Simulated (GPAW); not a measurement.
# Core-hole calculation of the O K edge in CSO (Cm), part 2 of 3

Aim: the near-edge shape at the O K edge of CSO (Cm), and what the core hole does to it.

GPAW 26.7.0; X-ray absorption from dipole matrix elements to empty bands, plane-wave PAW LDA.

So far. Step 2 (Ground state of the crystal): The mesh shows a gap of 4.79 eV, so the hole is first treated in a charged cell, without the excited electron. Step 3 (Spectrum without a core hole, O atom 2): Main maxima below 24 eV (height): 0.4 eV (6.63), 3.5 eV (0.89), 5.1 eV (0.71) and 12.3 eV (1.12). A K edge sees empty p states on the absorber.

## 5. Spectrum with FCH, O atom 2

The holes are 6.5 Å apart. In GPAW the data set carries the hole's charge, so charge=0 means a charged cell and charge=-1 a neutral one. The excited electron is left out and a uniform background balances the charge. After the field has converged, empty bands are computed with the density fixed and the dipole matrix elements are summed.

Input file xas.py:

```python
import numpy as np
from ase import Atoms
from ase.parallel import parprint, paropen
from gpaw import GPAW, PW, FermiDirac, Mixer, MixerDif, setup_paths
from gpaw.test import gen
setup_paths.insert(0, '.')
gen('O', name='fch1s', xcname='LDA', corehole=(1, 0, 1), write_xml=True)
from gpaw.mpi import world
world.barrier()

atoms = Atoms('S4O4C4',
    cell=[[3.531706, 3.627861, -4.141623],
     [3.531706, -3.627861, -4.141623],
     [-6.871158, 3.627861, -4.141623]],
    scaled_positions=[[0.90621475, 0.5007475, 0.59453275],
     [0.15621475, 0.0007475, 0.84453275],
     [0.40621475, 0.5007475, 0.09453275],
     [0.65621475, 0.0007475, 0.34453275],
     [0.28276375, 0.7817855, 0.49902175],
     [0.53276375, 0.2817855, 0.74902175],
     [0.78276375, 0.7817855, 0.99902175],
     [0.03276375, 0.2817855, 0.24902175],
     [0.22810725, 0.8758275, 0.64772025],
     [0.47810725, 0.3758275, 0.89772025],
     [0.72810725, 0.8758275, 0.14772025],
     [0.97810725, 0.3758275, 0.39772025]],
    pbc=True)
atoms.calc = calc = GPAW(legacy_gpaw=True, mode=PW(500), xc='LDA', setups={4: 'fch1s'},
    kpts={'size': (4, 4, 4), 'gamma': True}, occupations=FermiDirac(0.02),
    charge=0, mixer=Mixer(0.1, 5, 50), maxiter=150,
    convergence={'density': 0.0001}, txt='scf.txt')
energy = atoms.get_potential_energy() + calc.get_reference_energy()
ef = calc.get_fermi_level()
out = dict(energy=energy, fermi=ef, forces=atoms.get_forces().tolist())
parprint(f'all-electron energy {energy:.4f} eV, Fermi level {ef:.4f} eV')
ev = np.array([[calc.get_eigenvalues(k, s) for k in range(len(calc.get_ibz_k_points()))] for s in range(calc.get_number_of_spins())])
out['homo'], out['lumo'], out['counts'] = ev[ev < ef].max(), ev[ev > ef].min(), sorted(set((ev < ef).sum((0, 2)).tolist()))
out['filled'] = (ev[:, 0] < ef).sum(1).tolist()

from ase.units import Ha
from gpaw.xas import dipole_matrix_elements
nb = int(calc.get_number_of_electrons() / 2) + 188
top, nb = nb, nb + 8 + nb // 12
nscf = calc.fixed_density(kpts={'size': (4, 4, 4), 'gamma': True}, nbands=nb,
    convergence={'bands': top, 'eigenstates': 1e-5}, maxiter=60, txt='nscf.txt')
cell = atoms.cell.array
ops = [cell.T @ U.T @ np.linalg.inv(cell.T) for U in nscf.wfs.kd.symmetry.op_scc]
filled = [32]  # bands filled in the ground state, by spin
E = np.arange(-6, 34, 0.1)
fwhm = np.interp(E, [4, 25], [0.9, 3.5])
Y, X, zero, highest = 0, 0, 1e9, 1e9
for spin in range(nscf.get_number_of_spins()):
    wfs = nscf.wfs
    A = dipole_matrix_elements(wfs.setups[4])
    eps = np.zeros((wfs.kd.nibzkpts, nb))
    d = np.zeros((3, A.shape[1], wfs.kd.nibzkpts, nb), complex)
    for kpt in wfs.kpt_u:
        if kpt.s == spin and 4 in kpt.P_ani:
            eps[kpt.k] = kpt.eps_n * Ha
            d[:, :, kpt.k] = (kpt.weight * wfs.nspins / 2) ** 0.5 * np.inner(A, kpt.P_ani[4])
    world.sum(eps)
    world.sum(d)
    T = np.einsum('amkn,bmkn->abkn', d, d.conj()).real
    T = sum(np.einsum('ai,ijkn,bj->abkn', R, T, R) for R in ops) / len(ops)
    empty = np.ones_like(eps, bool) & (np.arange(nb) >= filled[spin])
    zero, highest = min(zero, eps[empty].min()), min(highest, eps[:, top - 1].min())
    lines = [(eps, T, empty)] if spin == 0 else lines + [(eps, T, empty)]
for eps, T, empty in lines:
    f = np.einsum('aakn->akn', T).reshape(3, -1)
    x = eps.ravel() - zero
    w = np.interp(x, E, fwhm) / 2.35482
    g = np.exp(-0.5 * ((E[:, None] - x) / w) ** 2) / (w * (2 * np.pi) ** 0.5)
    Y = Y + (f * empty.ravel()) @ g.T
    X = X + (f * ~empty.ravel()) @ g.T
out.update(E=E.round(2).tolist(), xas=Y.tolist(), xes=X.tolist(), zero=zero, valid=highest - zero, nk=len(eps), nb=nb)
for i in range(0, len(E), 10):
    parprint(f'{E[i]:7.2f}', *(f'{v:10.3e}' for v in Y[:, i]))
import json
with paropen('out.json', 'w') as f:
    json.dump(out, f)
```

Command:

```console
$ OMP_NUM_THREADS=1 mpirun -n 4 gpaw python xas.py
```

Numbers of over 12 decimals in the logs are rounded to 6 here.

The program printed:

```text
Input parameters:
  convergence: {density: 0.0001}
  kpts: {gamma: True,
         size: (4, 4, 4)}
  maxiter: 150
  mixer: {backend: pulay,
          beta: 0.1,
          method: separate,
          nmaxold: 5,
          weight: 50}
  mode: {ecut: 500.0,
         name: pw}
  occupations: {fixmagmom: False,
                name: fermi-dirac,
                width: 0.02}
  setups: {4: fch1s}

Initialize ...

[... PAW data sets ...]

Reference energy: -54934.511473  # eV

Spin-paired calculation

[... convergence settings ...]
Symmetries present (total): 2
  [... symmetry matrices ...]

64 k-points: 4 x 4 x 4 Monkhorst-Pack grid + [1/8,1/8,1/8]
24 k-points in the irreducible part of the Brillouin zone
       k-points in crystal coordinates                weights
   0:     0.00000000    0.00000000    0.00000000          1/64
   1:     0.00000000    0.00000000    0.25000000          2/64
   2:     0.00000000    0.00000000    0.50000000          1/64
   3:     0.25000000   -0.25000000   -0.25000000          2/64
   4:     0.25000000   -0.25000000    0.25000000          2/64
   5:     0.25000000   -0.25000000    0.50000000          4/64
   6:     0.25000000    0.00000000   -0.25000000          4/64
   7:     0.25000000    0.00000000    0.00000000          4/64
   8:     0.25000000    0.00000000    0.25000000          4/64
   9:     0.25000000    0.00000000    0.50000000          4/64
          ...
  23:     0.50000000    0.50000000    0.50000000          1/64

Wave functions: Plane wave expansion
  Cutoff energy: 500.000 eV
  Number of coefficients (min, max): 7911, 7962
  Pulay-stress correction: 0.000000 eV/Ang^3 (de/decut=0.000000)
  Using FFTW library
  Wavefunction extrapolation:
    Improved wavefunction reuse through dual PAW basis

Occupation numbers: Fermi-Dirac:
  width: 0.0200  # eV

Eigensolver
   Davidson(niter=2)

Densities:
  Coarse grid: 48*48*48 grid
  Fine grid: 96*96*96 grid
  Total Charge: 1.000000

Density mixing:
  Method: separate
  Backend: pulay
  Linear mixing parameter: 0.1
  old densities: 5
  Width of damping distribution: 1.1
  Damping of long wavelength oscillations: 50

[... Hamiltonian set-up ...]
Number of atoms: 12
Number of atomic orbitals: 48
Number of bands in calculation: 43
Number of valence electrons: 64
Bands to converge: occupied

... initialized

Initializing position-dependent things.

Density initialized from atomic densities
Creating initial wave functions:
  43 bands from LCAO basis set

          S        O  S

                          S
                 O
               C           C
                     O   S
                   C           C

                   O

Atomic positions and initial magnetic moments

Positions:
   0 S      0.883849    3.627861   -8.289438    ( 0.0000,  0.0000,  0.0000)
   1 S     -5.248573    3.627861   -4.147815    ( 0.0000,  0.0000,  0.0000)
   2 S      2.553575   -0.000000   -4.147815    ( 0.0000,  0.0000,  0.0000)
   3 S     -0.047141    3.627861   -4.147815    ( 0.0000,  0.0000,  0.0000)
   4 O      0.330818   -0.000000   -6.475722    ( 0.0000,  0.0000,  0.0000)
   5 O     -2.269898    3.627861   -6.475722    ( 0.0000,  0.0000,  0.0000)
   6 O     -1.338908    3.627861  -10.617345    ( 0.0000,  0.0000,  0.0000)
   7 O     -0.600172   -0.000000   -2.334099    ( 0.0000,  0.0000,  0.0000)
   8 C     -0.551815   -0.000000   -7.254695    ( 0.0000,  0.0000,  0.0000)
   9 C     -3.152531    3.627861   -7.254695    ( 0.0000,  0.0000,  0.0000)
  10 C      4.649617    0.000000   -7.254695    ( 0.0000,  0.0000,  0.0000)
  11 C      2.048901    3.627861   -7.254695    ( 0.0000,  0.0000,  0.0000)

Unit cell:
           periodic     x           y           z      points  spacing
  1. axis:    yes    3.531706    3.627861   -4.141623    48     0.1208
  2. axis:    yes    3.531706   -3.627861   -4.141623    48     0.1137
  3. axis:    yes   -6.871158    3.627861   -4.141623    48     0.1649

  Lengths:   6.541205   6.541205   8.804955
  Angles:  110.611605  83.972803  67.368624

Effective grid spacing dv^(1/3) = 0.1414

iter:   1  -113.339091
iter:   2  -104.843626   -1.02  -0.84
iter:   3  -100.220770   -1.42  -0.98
iter:   4   -99.425045   -1.92  -1.14
iter:   5   -98.837104   -1.92  -1.28
iter:   6   -98.702967   -2.51  -1.50
iter:   7   -98.702989   -2.66  -1.73
iter:   8   -98.678176c  -3.24  -2.07
iter:   9   -98.676363c  -4.31  -2.40
iter:  10   -98.674200c  -3.99  -2.54
iter:  11   -98.674121c  -5.04  -2.93
iter:  12   -98.673981c  -5.61  -3.07
iter:  13   -98.673974c  -6.36  -3.29
iter:  14   -98.673954c  -5.96  -3.40
iter:  15   -98.673954c  -7.06  -4.01c
iter:  16   -98.673953c  -7.56c -4.09c

Converged after 16 iterations.

Dipole moment: (4.788144, -2.615202, -3.326148) |e|*Ang

Energy contributions relative to reference atoms: (reference = -54934.511473)

Kinetic:        +70.502164
Potential:      -94.521064
External:        +0.000000
XC:             -75.003935
Entropy (-ST):   -0.000000
Local:           +0.348882
SIC:             +0.000000
--------------------------
Free energy:    -98.673953
Extrapolated:   -98.673953

Showing only first 2 kpts
 Kpt  Band  Eigenvalues  Occupancy
  0    30     -2.09983    2.00000
  0    31     -2.05979    2.00000
  0    32     -0.26872    0.00000
  0    33     -0.26111    0.00000

  1    30     -2.12065    2.00000
  1    31     -2.08781    2.00000
  1    32     -0.25968    0.00000
[...]
Fermi level: -1.52173

Gap: 1.745 eV
Transition (v -> c):
  (s=0, k=21, n=31, [0.50, 0.50, 0.00]) -> (s=0, k=16, n=32, [0.50, 0.00, 0.50])
Direct/indirect transitions are different
Direct gap: 1.775 eV
Transition at: (s=0, k=21, n=31, [0.50, 0.50, 0.00])

Forces in eV/Ang:
  0 S    -0.12662    0.00000   -0.13693
  1 S     2.49170    0.00000    2.22075
  2 S     0.13027    0.00000    0.16790
  3 S     0.01605    0.00000   -0.01314
  4 O     2.36898    0.00000    2.06050
  5 O    -0.72716    0.00000   -0.59300
  6 O    -0.70992    0.00000   -0.71120
  7 O    -0.96862    0.00000   -0.82890
  8 C    -5.04932    0.00000   -4.41602
  9 C     0.67341    0.00000    0.52518
 10 C     0.71597    0.00000    0.69889
 11 C     1.19795    0.00000    1.04015
Scalar-relativistic atomic LDA calculation for O (Oxygen, Z=8)
Core hole in 1s state (1s occupation: 1.0)
300 radial gridpoints.
|------------------------------------------------|
|------------------------------------------------|
[... the atom generator's iteration count ...]

Energy contributions:
-------------------------
Kinetic:      +54.046737
XC:            -5.876031
Potential:   -102.458324
-------------------------
Total:        -54.287618

state      eigenvalue         ekin         rmax
-----------------------------------------------
1s^1.0 :   -21.731873    30.611423        0.127
2s^2.0 :    -1.594915     4.066245        0.801
2p^4.0 :    -1.067100     3.825706        0.682
-----------------------------------------------
(units: Bohr and Hartree)

Generating PAW setup
Kinetic energy of the core from tauc = 30.636371
Cutoffs:
rc(s)=1.300
rc(p)=1.130
rc(d)=1.170
rc(vbar)=1.300
rc(comp)=1.260
rc(nct)=1.300

Kinetic energy of the core states: 30.611423
Charge: 1.0
Core electrons: 1.0
Valence electrons: 6.0
Pseudo-core charge: 0.000198
Shape function alpha=6.299
Pseudo-electron charge 5.280306
state    eigenvalue         norm
--------------------------------
2s(2) :    -1.594915     1.065643
*s    :    -0.594915
2p(4) :    -1.067100     0.787205
*p    :    -0.067100
*d    :     0.000000
--------------------------------

Diagonalizing with gridspacing h=0.050

state   all-electron     PAW
-------------------------------
2s:      -1.594915    -1.596334
2p:      -1.067100    -1.073375
*d:                   -0.060686
*f:                   -0.013559
-------------------------------
<dir> UserWarning: Initial realspace grid (35,35,48) inconsistent with symmetries.
  warnings.warn(
<dir> UserWarning: Using symmetrized grid: (48,48,48).

  warnings.warn('Using symmetrized grid: ({},{},{}).\n'.format(*N_c))
<dir> UserWarning: Initial realspace grid (35,35,48) inconsistent with symmetries.
  warnings.warn(
<dir> UserWarning: Using symmetrized grid: (48,48,48).

  warnings.warn('Using symmetrized grid: ({},{},{}).\n'.format(*N_c))
<dir> UserWarning: Initial realspace grid (35,35,48) inconsistent with symmetries.
  warnings.warn(
<dir> UserWarning: Initial realspace grid (35,35,48) inconsistent with symmetries.
  warnings.warn(
<dir> UserWarning: Using symmetrized grid: (48,48,48).

  warnings.warn('Using symmetrized grid: ({},{},{}).\n'.format(*N_c))
<dir> UserWarning: Using symmetrized grid: (48,48,48).

  warnings.warn('Using symmetrized grid: ({},{},{}).\n'.format(*N_c))
all-electron energy -55033.1854 eV, Fermi level -1.5217 eV
[...]
31.00  6.773e-05  4.549e-05  6.051e-05
  32.00  6.156e-05  4.346e-05  5.427e-05
  33.00  5.232e-05  4.447e-05  4.870e-05
```

Wall time 8.4 min (4 MPI ranks of Arm Neoverse V2, shared host); peak memory 0.75 GiB.

The O K spectrum, O atom 2, full core hole (charged cell) (energy from the lowest empty level; intensity scaled to a mean of 1 over the first 20 eV; polarised curves are means over the symmetry-equivalent atoms):

```
E (eV)  isotropic  ε ∥ x  ε ∥ y  ε ∥ z
  -2.0       0.00   0.00   0.00   0.00
  -0.5       2.49   1.61   3.80   2.05
   1.0       0.25   0.17   0.37   0.22
   2.5       1.65   2.76   0.01   2.18
   4.0       0.31   0.53   0.06   0.34
   5.5       0.40   0.47   0.17   0.56
   7.0       0.68   0.72   0.58   0.76
   8.5       0.85   1.27   0.33   0.96
  10.0       1.19   1.60   0.76   1.22
  11.5       1.18   1.44   0.84   1.27
  13.0       1.16   1.22   0.97   1.30
  14.5       1.15   1.18   0.88   1.39
  16.0       1.05   1.32   0.78   1.07
  17.5       1.04   1.37   0.68   1.06
  19.0       0.88   1.07   0.61   0.96
  20.5       0.84   0.93   0.66   0.94
  22.0       0.87   0.92   0.74   0.96
  23.5       0.86   0.90   0.82   0.87
  25.0       0.82   0.87   0.81   0.79
  26.5       0.83   0.87   0.82   0.82
  28.0       0.89   0.91   0.85   0.91
  29.5       0.95   1.02   0.82   1.00
  31.0       0.91   1.06   0.71   0.95
```

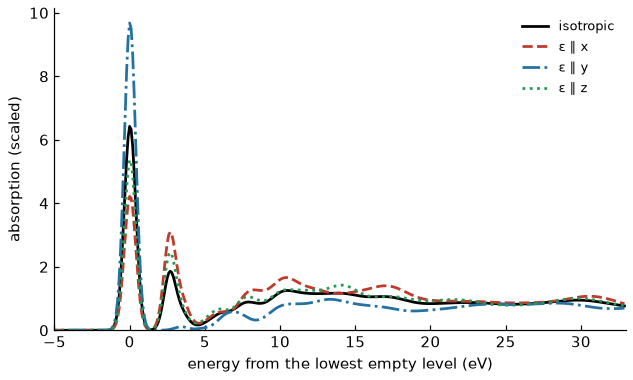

The O K edge, O atom 2, full core hole (charged cell): main maxima at 0.0, 2.7 and 10.5 eV.

Main maxima below 24 eV (height): 0.0 eV (6.42), 2.7 eV (1.86) and 10.5 eV (1.25). 

The hole costs E(hole) − E(ground) = 536.86 eV, and the lowest empty level of the hole cell on the spectrum's mesh lies at -0.29 eV, which puts the zero at 536.57 eV. One term is added: -8.83 eV, since the hole is spin-paired here and a spin-polarised one costs that much less in the free atom (computed apart). The photon energy is then 527.74 eV. The functional and the charged cell's background leave an error in such absolute values: in the free atom LDA prices this hole 4.1 eV below PBE (computed apart), and PBE is itself good to a few eV.

## 6. Spectrum with XCH, O atom 2

The holes are 6.5 Å apart. In GPAW the data set carries the hole's charge, so charge=0 means a charged cell and charge=-1 a neutral one. The excited electron is kept in the cell, where it fills the lowest empty states and screens the hole. After the field has converged, empty bands are computed with the density fixed and the dipole matrix elements are summed.

Changed against the first core-hole run: core hole to XCH, with the smearing that suits a partly filled band.

Edit xas.py of step 5 so:

```diff
@@ -28,4 +28,4 @@
 atoms.calc = calc = GPAW(legacy_gpaw=True, mode=PW(500), xc='LDA', setups={4: 'fch1s'},
-    kpts={'size': (4, 4, 4), 'gamma': True}, occupations=FermiDirac(0.02),
-    charge=0, mixer=Mixer(0.1, 5, 50), maxiter=150,
+    kpts={'size': (4, 4, 4), 'gamma': True}, occupations=FermiDirac(0.04),
+    charge=-1, mixer=Mixer(0.1, 5, 50), maxiter=150,
     convergence={'density': 0.0001}, txt='scf.txt')
```

The program printed:

```text
Input parameters:
  charge: -1
  convergence: {density: 0.0001}
  kpts: {gamma: True,
         size: (4, 4, 4)}
  maxiter: 150
  mixer: {backend: pulay,
          beta: 0.1,
          method: separate,
          nmaxold: 5,
          weight: 50}
  mode: {ecut: 500.0,
         name: pw}
  occupations: {fixmagmom: False,
                name: fermi-dirac,
                width: 0.04}
  setups: {4: fch1s}

Initialize ...

[...]
warnings.warn('Using symmetrized grid: ({},{},{}).\n'.format(*N_c))
<dir> UserWarning: Initial realspace grid (35,35,48) inconsistent with symmetries.
  warnings.warn(
<dir> UserWarning: Using symmetrized grid: (48,48,48).

  warnings.warn('Using symmetrized grid: ({},{},{}).\n'.format(*N_c))
all-electron energy -55032.2997 eV, Fermi level 1.8739 eV
[...]
32.00  5.116e-05  4.761e-05  4.982e-05
  33.00  4.411e-05  4.964e-05  4.681e-05
[key lines of the parts left out:]
Converged after 17 iterations.
Dipole moment: (6.031961, -2.368073, -3.129792) |e|*Ang
Free energy:    -97.829253
Fermi level: 1.87388
```

It took 8.5 min on 4 MPI ranks; peak memory 0.75 GiB.

```
E (eV)  first run  this run
  -2.0       0.00      0.00
  -1.0       0.17      0.12
   0.0       6.42      5.49
   1.0       0.25      0.73
   2.0       0.41      0.55
   3.0       1.52      0.91
   4.0       0.31      0.93
   5.0       0.24      0.65
   6.0       0.54      0.59
   7.0       0.68      0.48
   8.0       0.89      0.78
   9.0       0.88      0.94
  10.0       1.19      1.04
  11.0       1.22      1.17
  12.0       1.16      1.33
  13.0       1.16      1.22
  14.0       1.17      1.03
  15.0       1.11      1.06
  16.0       1.05      1.02
  17.0       1.06      0.91
  18.0       0.99      0.87
  19.0       0.88      0.88
  20.0       0.84      0.88
  21.0       0.86      0.87
  22.0       0.87      0.84
  23.0       0.87      0.80
  24.0       0.85      0.78
  25.0       0.82      0.79
  26.0       0.82      0.84
  27.0       0.85      0.91
  28.0       0.89      0.94
  29.0       0.93      0.92
  30.0       0.95      0.86
  31.0       0.91      0.80
  32.0       0.83      0.74
```

The scaled spectrum changes by 20 % r.m.s. The highest intensity below 16 eV goes from 0.0 eV (6.42) to 0.1 eV (5.57).

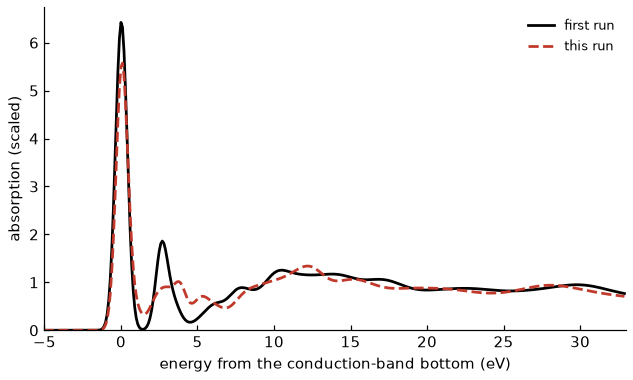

The effect of the change (core hole to XCH).

The photon energy of the zero moves by +1.17 eV.

[end of part 2 of 3]

[Banner, clock and machine lines of the logs are left out without a mark of their own.]

[Logs are printed without paths, hosts, clocks, repeated set-up lines and the standing remarks that a program may print on its own settings, such as how far it seeks lower states.]

[Hosts, paths, dates, database ids (printed as entryN), source tags and the programs' standing remarks are cut or masked in the printed files.]

[Lists of maxima count a maximum above −3 eV only where it reaches 4 % of the highest in the window and stands out from its surroundings by 2 % of it (1.5 % where it reaches 55 %); shoulders and weaker maxima are passed over, and of the rest the first, up to two pre-edge ones and the few strongest are named.]
